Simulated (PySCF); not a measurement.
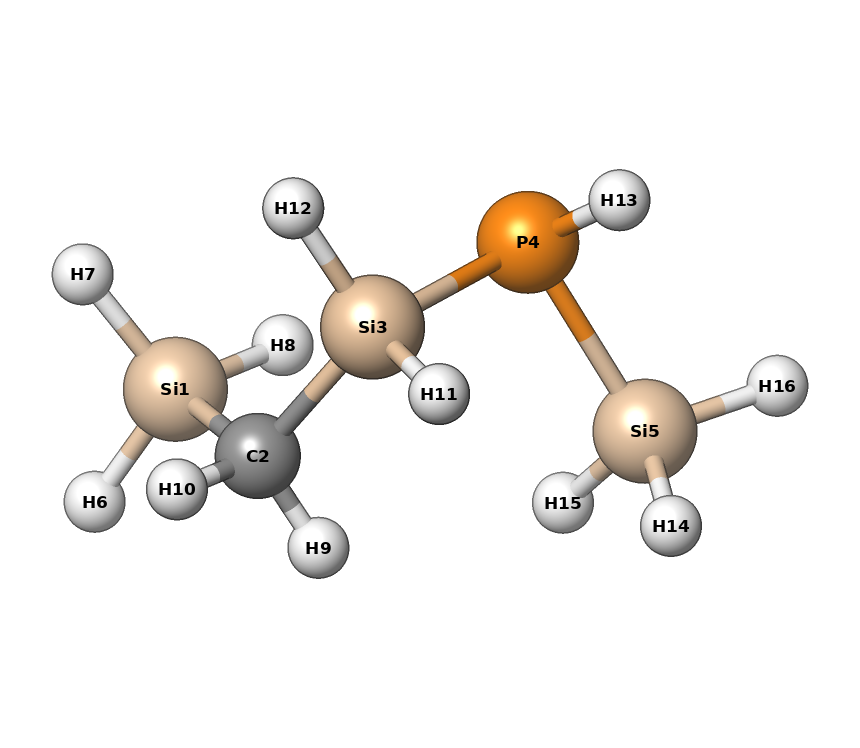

The geometry was computed by an optimisation with GFN2-xTB. No frequency run is at hand to confirm it as a minimum. Method: B3LYP/pcJ-1 indirect spin-spin coupling, non-relativistic, gas phase (PySCF 2.14.0). Isotopes: 13C, 1H, 31P, 29Si.

Give the spin–spin coupling constants of these pairs, with the number of bonds between them: Si1/C2, Si1/H7, Si1/H6, Si1/H10, C2/P4, P4/H15, P4/H11, Si1/P4, Si1/H11, Si3/H8, Si3/H7, Si3/H16, Si3/H14, Si5/H11.

| pair | bonds apart | J (Hz) |
| --- | --- | --- |
| Si1, C2 | 1 | −40.5 |
| Si1, H7 | 1 | −212.3 |
| Si1, H6 | 1 | −209.0 |
| Si1, H10 | 2 | 7.2 |
| C2, P4 | 2 | 11.0 |
| P4, H15 | 2 | 39.9 |
| P4, H11 | 2 | −2.3 |
| Si1, P4 | 3 | −15.6 |
| Si1, H11 | 3 | −10.3 |
| Si3, H8 | 3 | −1.3 |
| Si3, H7 | 3 | −1.3 |
| Si3, H16 | 3 | −10.9 |
| Si3, H14 | 3 | −6.5 |
| Si5, H11 | 3 | −3.6 |

The geometry is semi-empirical. Around P, Si such bond lengths and angles can be off by a tenth of an ångström or more and by several degrees, and values that hang on the shape move with them.

The B3LYP/pcJ-1 indirect spin-spin coupling run behind this (16 atoms in its input) took 1.9 min (wall time) on one thread of Arm Neoverse V1, with a peak memory of 1.1 GiB. The host was shared, so the time is rough.
